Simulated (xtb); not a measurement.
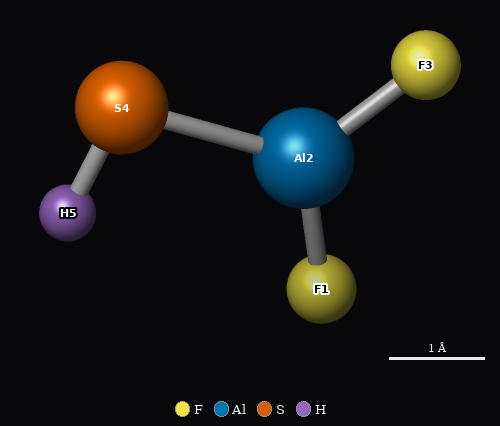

The structure (ball-and-stick view, seen at a tilt; atoms are numbered from 1 in the order of the input). Sticks mark near contacts. Bond lengths as drawn: Al–F 1.64 Å, Al–S 2.15 Å and H–S 1.35 Å.

# Polarizability calculation of AlHSF2

The run: polarizability calculation of AlHSF2, SMILES [F][Al]([F])[SH]. Method and program: PTB (xtb 6.7.1 later snapshot).

The geometry comes from this level: PBE0-D4/def2-TZVP.

The input (mol.xyz):
```
5

F      0.89220000     0.38790000     1.49550000
Al     0.34030000    -0.46470000     0.21100000
F      0.82060000    -2.01560000     0.01460000
S     -1.00340000     0.42570000    -1.21600000
H     -0.99970000     1.59300000    -0.54640000
```

File xcontrol:
```
$chrg 0
$spin 0
$end
```

Run on 1 thread of Arm Neoverse V1, 24 GiB of memory available, shared host.

Launched with:
```bash
xtb mol.xyz --ptb --input xcontrol --alpha --parallel 1 | tee mol.out
```

The program's output:
```
* xtb version 6.7.1
   ID    Z sym.   atoms
    1    9 F      1, 3
    2   13 Al     2
    3   16 S      4
    4    1 H      5

           -------------------------------------------------
          |                Calculation Setup                |
           -------------------------------------------------

          program call               : xtb mol.xyz --ptb --input xcontrol --alpha --parallel 1
          coordinate file            : mol.xyz
          omp threads                :                     1

           -------------------------------------------------
          |                      P T B                      |
           -------------------------------------------------

                              @@@ @

          ...................................................
          :                      SETUP                      :
          :.................................................:
          :  # atomic orbitals                  57          :
          :  # shells                           23          :
          :  # electrons                        24          :
          :  # open shells                       0          :
          :  max. iterations                     2          :
          :  Hamiltonian                       PTB          :
          :  PC potential                    false          :
          :  electronic temp.          300.0000000     K    :
          :  -> integral cutoff          0.2500000E+02      :
          :  verbosity level                     2          :
          ...................................................

          --- Calculation progress: ---
              1st iteration...
              2nd iteration...
          --- Two-step SCF done. ---

           -------------------------------------------------
          |                Property Printout                |
           -------------------------------------------------

    * Orbital Energies and Occupations

         #    Occupation            Energy/Eh            Energy/eV
      -------------------------------------------------------------
         1        2.0000           -1.3649096             -37.1411
         2        2.0000           -1.3386889             -36.4276
         3        2.0000           -0.8155451             -22.1921
         4        2.0000           -0.7290723             -19.8391
         5        2.0000           -0.6099182             -16.5967
         6        2.0000           -0.5891014             -16.0303
         7        2.0000           -0.5874432             -15.9851
         8        2.0000           -0.5614798             -15.2786
         9        2.0000           -0.5566316             -15.1467
        10        2.0000           -0.4747924             -12.9198
        11        2.0000           -0.4247480             -11.5580
        12        2.0000           -0.3582235              -9.7478 (HOMO)
        13                          0.1207184               3.2849 (LUMO)
        14                          0.1249961               3.4013
        15                          0.1606583               4.3717
        16                          0.2051526               5.5825
        17                          0.2866780               7.8009
        18                          0.3125435               8.5047
        19                          0.3393696               9.2347
        20                          0.3663062               9.9677
        21                          0.4466222              12.1532
        22                          0.5276015              14.3568
        23                          0.5837828              15.8855
       ...                                ...                  ...
        57                         98.0583527            2668.3036
      -------------------------------------------------------------
                  HL-Gap            0.4789418 Eh           13.0327 eV
             Fermi-level            0.0000000 Eh            0.0000 eV

    * Atomic partial charges (q)     Shell populations (p)
    ------------------------------------------------------------------------------------
      #  sym   q                     1          2          3          4          5
    ------------------------------------------------------------------------------------
      1  F    -0.30766               1.30264    0.47855    3.96663    1.55334    0.00650
      2  Al    0.62877               0.46060    0.09846    0.87282    0.20400    0.73536
      3  F    -0.30438               1.30072    0.47942    3.96505    1.55279    0.00640
      4  S     0.02275               1.11745    0.41432    3.30466    1.05729    0.08353
      5  H    -0.03948               0.66564    0.15073    0.22311
    ------------------------------------------------------------------------------------
      total:   0.00000

Wiberg/Mayer (AO) data.
largest (>0.10) Wiberg bond orders for each atom

 ---------------------------------------------------------------------------
     #   Z sym  total        # sym  WBO       # sym  WBO       # sym  WBO
 ---------------------------------------------------------------------------
     1   9      1.103 --     2      1.015
     2  13      3.183 --     4      1.117     3      1.024     1      1.015
     3   9      1.108 --     2      1.024
     4  16      2.245 --     2      1.117     5      1.041
     5   1      1.084 --     4      1.041
 ---------------------------------------------------------------------------

Topologies differ in total number of bonds
Writing topology from bond orders to xtbtopo.mol

 --------------------------------------
    Molecular dipole moment (a.u.)
    X        Y        Z
 --------------------------------------
   -0.2200   0.4243  -0.0796
 --------------------------------------
    Total dipole moment (a.u. / Debye):
    0.4845   1.2316

 --------------------------------------
    Molecular quadrupole tensor: (a.u.)
         X         Y         Z
    X    1.7752
    Y    2.2946   -0.2953
    Z   -7.1532   -2.9860   -1.4799

 --------------------------------------
    Numerical polarizability tensor: (a.u.)
         X         Y         Z
    X   31.9612   -4.8094    6.9187
    Y   -4.8094   35.3642   -1.1888
    Z    6.9187   -1.1888   34.5673
 --------------------------------------
    Total isotropic dipole polarizability (a.u. / Å³):
   33.9642   5.0330

------------------------------------------------------------------------
------------------------------------------------------------------------
 total:
 *  cpu-time:     0 d,  0 h,  0 min,  0.016 sec
 * ratio c/w:     1.000 speedup
 SCF:
 *  cpu-time:     0 d,  0 h,  0 min,  0.015 sec
 * ratio c/w:     1.000 speedup
```

Standard error:
```
normal termination of xtb
```

Summary:

```tsv
quantity	value
outcome	converged
electrons treated	24
HOMO	−9.75 eV
LUMO	3.28 eV
dipole moment	1.23 D
peak memory	0.072 GiB
```
